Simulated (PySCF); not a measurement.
**Calculation of the molecule and its ions, with input and output: AlHF (charge +1)**

The run: calculation of the molecule and its ions of AlHF, charge +1. Method and program: EOM-CCSD/6-311+G**, RHF, sfX2C (PySCF 2.14.0).

The geometry is that of the parent species in another charge or spin state. The geometry comes from this level: PBE0-D4/def2-TZVP.

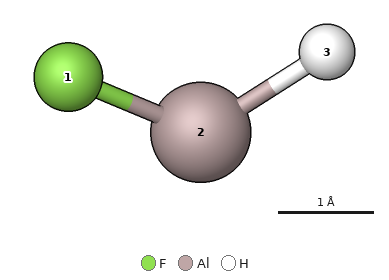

*The structure as given in the input (ball-and-stick view, seen at a tilt; atoms are numbered from 1 in the order of the input). Sticks mark near contacts.*

Bond lengths as drawn: Al–F 1.66 Å and Al–H 1.61 Å.

### Input file (calc.py)
```python
import numpy
from pyscf import gto, cc

molecule = gto.M(
    atom='''
F
Al 1 1.655828
H 2 1.607443 1 115.47102
''',
    basis='6-311+g**',
    cart=True,
    max_memory=1860,
    spin=0,
    charge=1,
    verbose=3,
)

myscf = molecule.RHF()
myscf = myscf.x2c()
myscf.max_cycle = 100
myscf.kernel()
if not myscf.converged:
    myscf = myscf.newton().run(myscf.mo_coeff, myscf.mo_occ)

mycc = cc.CCSD(myscf, frozen=6)
mycc.kernel()
etot = mycc.e_tot
print('E(%s) = %.9f' % ('EOM-CCSD', etot))

e, vec = mycc.eaccsd(nroots=3)
roots = numpy.atleast_1d(e) * 27.211386
print('EOM-EA-CCSD roots (eV)')
for i, w in enumerate(roots, 1):
    print('%3d %10.4f' % (i, w))
```

Command:
```bash
OMP_NUM_THREADS=1 python calc.py
```

### Output
```
converged SCF energy = -342.18192584997
E(CCSD) = -342.457669616772  E_corr = -0.2757437668017442
E(EOM-CCSD) = -342.457669617
EOM-EA-CCSD roots (eV)
  1    -8.4114
  2    -5.7246
  3    -3.6180
```

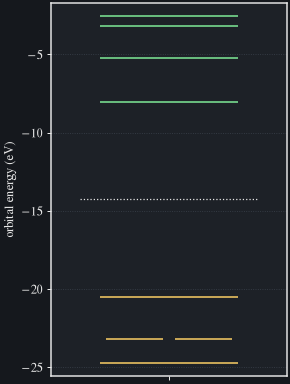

*Orbital energies near the frontier (SCF reference); the dotted line parts filled from empty levels, and levels within 0.02 eV of each other stand side by side.*

Highest filled −20.50 eV, lowest empty −8.04 eV, 12.46 eV apart.

### Summary

| quantity | value |
| --- | --- |
| outcome | converged |
| total energy | −342.457670 hartree |
| SCF energy | −342.181926 hartree |
| correlation energy | −0.275744 hartree |
| basis functions | 60 |
| T1 diagnostic | 0.022 |
| HOMO of the SCF reference | −20.50 eV |
| LUMO of the SCF reference | −8.04 eV |
| hardware | 1 thread of Arm Neoverse V1, 24 GiB of memory available, shared host |
| wall time | 4.5 s |
| peak memory | 0.26 GiB |

### Remarks

The record of the run, not the program, notes: dipole of an ion depends on the origin; large T1 diagnostic.
